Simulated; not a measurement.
# Relaxation around Nb on the B site in BN

Nb on the B site in BN, a crystal with space group P6₃mc: neutral, in a supercell of 128 atoms whose total spin moment was set to 2 μB. The atoms were relaxed with r²SCAN.

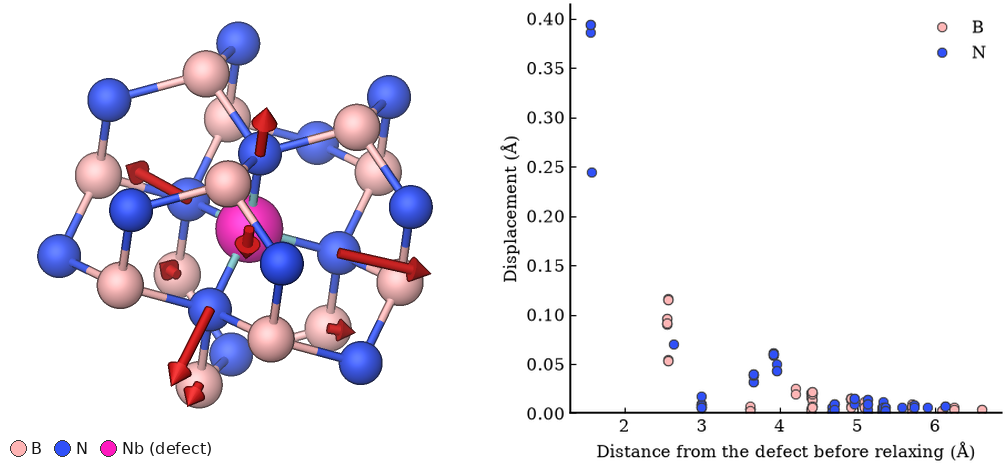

Left: the surroundings of the defect before relaxing, with arrows 4 times as long as the displacements. Right: how far each other atom moves.

The nearest neighbours of the Nb atom are four N. Their distance from it grows from 1.56 to 1.92 Å on average. They don't all do so alike: afterwards they lie between 1.90 and 1.99 Å away. Nb itself leaves the site's centre by 0.17 Å. The largest displacement of another atom is 0.39 Å; beyond 4.9 Å, half the shortest distance between a defect and its periodic image, no atom moves by more than 0.02 Å.

Cost of the run (relaxation of atoms, r2SCAN, spin-polarised, NbB63N64, 128 atoms, k-mesh 1×1×1, cutoff 500 eV): 8.8 min of wall time on 4 threads of Arm Neoverse V1, shared host.
